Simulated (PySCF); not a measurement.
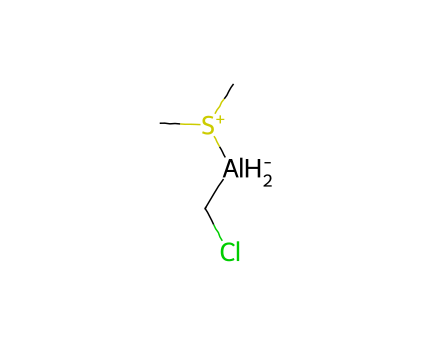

Figure made from data computed with PySCF.

2D structure.

**Write the SMILES.**

C[S+](C)[AlH2-][CH2]Cl

**What is the molecular formula?**

C3H10AlClS.

**An optimisation with PBE0-D3(BJ)/def2-SVP gave a structure of which point group?**

C1. Other conformers may differ.

Run time: the PBE0-D3(BJ)/def2-SVP geometry optimisation behind this (16 atoms in its input) needed 2.1 min of wall time on one thread (processor not recorded).
